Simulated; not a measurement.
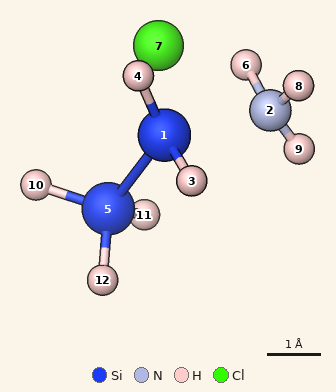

This is the input geometry for a constrained relaxation of Si$_{2}$NH$_{8}$Cl. A ball-and-stick model, seen from a free direction.

The reaction that was planned forms Si1–Cl7, N2–H6 and breaks Si1–N2, H6–Cl7 (atoms numbered from 1 in input order).

These are results of RKS PBE0-D4/def2-SVP, not measurements.

Input
```yaml
crystal:
  periodic: [false, false, false]
  atoms:
    - {symbol: Si, position_ang: [-0.179600, -0.648200, 0.541900]}
    - {symbol: N, position_ang: [1.817300, -0.377200, -0.125300]}
    - {symbol: H, position_ang: [-0.144600, -2.021000, -0.050300]}
    - {symbol: H, position_ang: [-0.087900, -0.992100, 1.957400]}
    - {symbol: Si, position_ang: [-1.766100, 0.542700, -0.639900]}
    - {symbol: H, position_ang: [1.827900, 0.798600, 0.501900]}
    - {symbol: Cl, position_ang: [0.542700, 1.577800, 1.407100]}
    - {symbol: H, position_ang: [2.502800, -1.006000, 0.264300]}
    - {symbol: H, position_ang: [1.955200, -0.267000, -1.118200]}
    - {symbol: H, position_ang: [-2.757000, 1.129900, 0.263600]}
    - {symbol: H, position_ang: [-1.203700, 1.615200, -1.464600]}
    - {symbol: H, position_ang: [-2.506900, -0.352800, -1.537600]}
basis:
  gaussian: {orbitals: def2-SVP}
hamiltonian: {xc: pbe0, dispersion: d4}
relax: {f_tol: 0.08, max_steps: 120, escape_saddle: false, constraints: [{distance: [0, 6]}, {distance: [1, 5]}, {distance: [0, 1]}, {distance: [5, 6]}]}
```

Q: Predict the outcome.

A: The atom that moves furthest after the best rigid fit is H10 (0.27 Å). By element the largest moves are H 0.27 Å, Cl 0.12 Å, N 0.08 Å, Si 0.07 Å. Near-neighbour distances that change, for instance: Si5–Cl7 3.255 → 3.167 Å, Si5–H11 1.465 → 1.498 Å, Si1–Si5 2.309 → 2.337 Å, Si1–H4 1.460 → 1.487 Å. Among the angles between lasting bonds that change: H4–Si1–Si5 131.4° → 124.8°, Si1–Si5–H11 113.7° → 107.5°, H6–N2–H8 111.3° → 115.4°. The optimiser took 6 steps.

Final geometry:

```xyz
12

Si   -0.1344   -0.7006    0.5316
N     1.8478   -0.3052   -0.1173
H    -0.0989   -2.0549   -0.1578
H    -0.2226   -1.0907    1.9634
Si   -1.7592    0.5227   -0.6186
H     1.7466    0.8729    0.4974
Cl    0.4260    1.5603    1.4257
H     2.5479   -0.9406    0.2667
H     1.9394   -0.2576   -1.1317
H    -2.5862    1.3206    0.3366
H    -1.0464    1.4377   -1.5670
H    -2.6599   -0.3647   -1.4288
```

The end point in the same view:

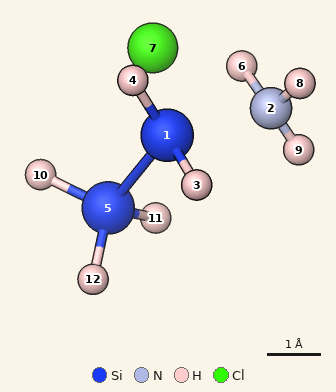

Cost: the PBE0-D4/def2-SVP run behind this (12 atoms in its input) needed 13 s of wall time on 4 threads (processor not recorded). The program was a development build.
